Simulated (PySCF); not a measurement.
## What a change does: NMR shielding calculation on C₄H₇Al

System: C₄H₇Al.
Method of run A: GIAO PBE0/STO-3G NMR shielding, non-relativistic, gas phase (PySCF 2.14.0).

The geometry comes from this level: PBE0-D3(BJ)/def2-SVP. Text and figures count atoms from 1; the logs count them from 0 in places.

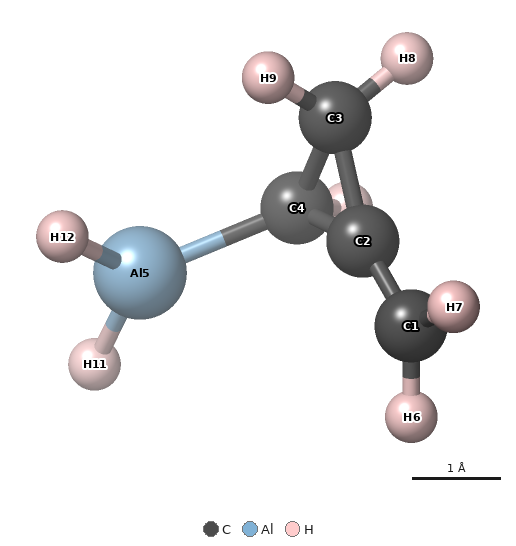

Figure 1. The structure (ball-and-stick view, seen at a tilt; atoms are numbered from 1 in the order of the input). Sticks mark near contacts.

The input, run A:
```
{"job": {"kind": "nmr", "xc": "PBE0", "basis": "STO-3G", "pop": true}, "charge": 0, "multiplicity": 1}
C     -1.282078     1.447281    -0.119639
C     -0.756038     0.230710    -0.058500
C     -0.735495    -1.082546     0.564720
C      0.248015    -0.721472    -0.567912
Al     2.026592    -0.093625    -0.099912
H     -0.936112     2.180838    -0.854093
H     -2.091797     1.744824     0.552611
H     -1.550272    -1.772154     0.317687
H     -0.346857    -1.195401     1.584291
H      0.037266    -1.161366    -1.551653
H      3.095492     0.266389    -1.221855
H      2.330618     0.127962     1.445824
```

The first line tells a small driver script what to run in PySCF; the rest is the geometry in Å.

Command:
```bash
OMP_NUM_THREADS=1 python <driver script> task.json out
```

Hardware: 1 CPU thread, shared host.

Output (run A):
```
coarse grid: 10312 points
cycle   1  E = -393.8776722268  dE =  3.785e-01  |g| = 2.819e-01  |ddm| = 4.369e+00
cycle   2  E = -393.8912800406  dE = -1.361e-02  |g| = 2.162e-01  |ddm| = 7.478e-01
cycle   3  E = -393.9058821347  dE = -1.460e-02  |g| = 4.018e-02  |ddm| = 3.364e-01
cycle   4  E = -393.9063620345  dE = -4.799e-04  |g| = 9.198e-03  |ddm| = 6.329e-02
cycle   5  E = -393.9063849413  dE = -2.291e-05  |g| = 3.918e-03  |ddm| = 1.488e-02
cycle   6  E = -393.9063896606  dE = -4.719e-06  |g| = 7.217e-04  |ddm| = 5.662e-03
final grid: 94328 points
cycle   7  E = -393.8803094202  dE = -4.645e-06  |g| = 2.795e-03  |ddm| = 1.100e-02
cycle   8  E = -393.8803088162  dE =  6.041e-07  |g| = 3.200e-03  |ddm| = 8.162e-03
cycle   9  E = -393.8803119895  dE = -3.173e-06  |g| = 7.591e-04  |ddm| = 4.738e-03
cycle  10  E = -393.8803121692  dE = -1.796e-07  |g| = 7.493e-05  |ddm| = 9.798e-04
cycle  11  E = -393.8803121709  dE = -1.662e-09  |g| = 1.441e-05  |ddm| = 1.130e-04
cycle  12  E = -393.8803121709  dE = -6.037e-11  |g| = 3.218e-06  |ddm| = 2.064e-05
converged SCF energy = -393.8803121709

GIAO shielding tensors (ppm)
atom      isotropic    diamagn.    paramagn.     s11        s22        s33       span
  0 C      140.556     254.477    -113.921     54.749    151.527    215.392    160.643
  1 C      119.583     261.213    -141.630     54.250     71.375    233.123    178.873
  2 C      218.917     254.060     -35.142    193.676    211.736    251.340     57.664
  3 C      222.671     254.437     -31.767    186.224    223.417    258.370     72.147
  4 Al     320.445     782.468    -462.023    245.622    267.854    447.858    202.236
  5 H       27.909      31.916      -4.007     25.365     26.201     32.160      6.795
  6 H       27.590      30.711      -3.121     24.891     25.922     31.957      7.067
  7 H       31.579      30.967       0.613     26.230     27.759     40.749     14.519
  8 H       31.622      32.415      -0.793     26.154     28.701     40.009     13.855
  9 H       31.840      31.722       0.118     26.317     28.290     40.912     14.595
 10 H       29.427      30.977      -1.550     26.948     28.261     33.071      6.123
 11 H       29.855      32.021      -2.166     27.840     28.422     33.302      5.462
```

The input of run B differs as follows (lines with − go, lines with + come):
```diff
-"basis": "STO-3G"
+"basis": "6-31G"
```

How does run B compare with run A?

The total energy of run B is 2957.2 kcal/mol lower, which measures the change of settings and not a stability. The HOMO goes from −4.88 to −6.99 eV. The LUMO goes from 3.48 to −1.31 eV. Of all shieldings, the largest change is that of C2, by −46.9 ppm. The number of SCF iterations is the same. The basis functions go from 36 to 63.

Output (run B):
```
coarse grid: 10312 points
cycle   1  E = -398.6084583313  dE =  5.329e-01  |g| = 3.284e-01  |ddm| = 3.158e+00
cycle   2  E = -398.6085121058  dE = -5.377e-05  |g| = 3.347e-01  |ddm| = 7.599e-01
cycle   3  E = -398.6417364720  dE = -3.322e-02  |g| = 2.760e-02  |ddm| = 4.284e-01
cycle   4  E = -398.6418817979  dE = -1.453e-04  |g| = 1.891e-02  |ddm| = 5.856e-02
cycle   5  E = -398.6419780746  dE = -9.628e-05  |g| = 4.242e-03  |ddm| = 2.501e-02
cycle   6  E = -398.6419823728  dE = -4.298e-06  |g| = 1.789e-03  |ddm| = 5.720e-03
final grid: 94328 points
cycle   7  E = -398.5928728834  dE = -1.025e-05  |g| = 5.525e-03  |ddm| = 1.871e-02
cycle   8  E = -398.5928708342  dE =  2.049e-06  |g| = 6.219e-03  |ddm| = 1.323e-02
cycle   9  E = -398.5928818150  dE = -1.098e-05  |g| = 4.273e-04  |ddm| = 7.057e-03
cycle  10  E = -398.5928818614  dE = -4.637e-08  |g| = 9.376e-05  |ddm| = 5.588e-04
cycle  11  E = -398.5928818635  dE = -2.119e-09  |g| = 4.471e-05  |ddm| = 1.843e-04
cycle  12  E = -398.5928818640  dE = -5.036e-10  |g| = 1.438e-05  |ddm| = 5.592e-05
converged SCF energy = -398.5928818640

GIAO shielding tensors (ppm)
atom      isotropic    diamagn.    paramagn.     s11        s22        s33       span
  0 C       97.549     260.656    -163.107      6.514    106.741    179.393    172.879
  1 C       72.709     254.971    -182.262    -12.532     28.108    202.550    215.083
  2 C      188.091     253.473     -65.382    164.098    180.301    219.874     55.776
  3 C      186.431     254.155     -67.724    141.491    191.099    226.702     85.211
  4 Al     356.863     796.225    -439.362    298.278    338.408    433.903    135.624
  5 H       27.116      31.710      -4.595     24.917     25.508     30.922      6.006
  6 H       26.884      30.328      -3.445     24.614     25.374     30.663      6.050
  7 H       30.957      30.096       0.861     25.828     27.381     39.662     13.835
  8 H       30.846      30.183       0.663     25.391     28.229     38.917     13.526
  9 H       31.175      30.871       0.305     25.679     27.505     40.342     14.663
 10 H       26.243      28.956      -2.714     23.066     25.257     30.406      7.340
 11 H       26.893      29.167      -2.274     24.645     25.603     30.430      5.785
```

The two runs side by side:

| quantity | run A | run B |
| --- | --- | --- |
| outcome | converged | converged |
| total energy (hartree) | −393.880312 | −398.592882 |
| HOMO (eV) | −4.88 | −6.99 |
| LUMO (eV) | 3.48 | −1.31 |
| dipole moment (D) | 0.84 | 0.85 |
| shielding of C1 (ppm) | 140.6 | 97.5 |
| shielding of C2 (ppm) | 119.6 | 72.7 |
| shielding of C3 (ppm) | 218.9 | 188.1 |
| shielding of C4 (ppm) | 222.7 | 186.4 |
| shielding of Al5 (ppm) | 320.4 | 356.9 |
| shielding of H11 (ppm) | 29.4 | 26.2 |
| shielding of H12 (ppm) | 29.9 | 26.9 |
| SCF iterations | 12 | 12 |
| basis functions | 36 | 63 |
| wall time (shared host) | 3.8 s | 7.5 s |

Hardware used for the timed runs behind this: one thread of Intel Xeon Platinum 8259CL. The machines were shared with other jobs.
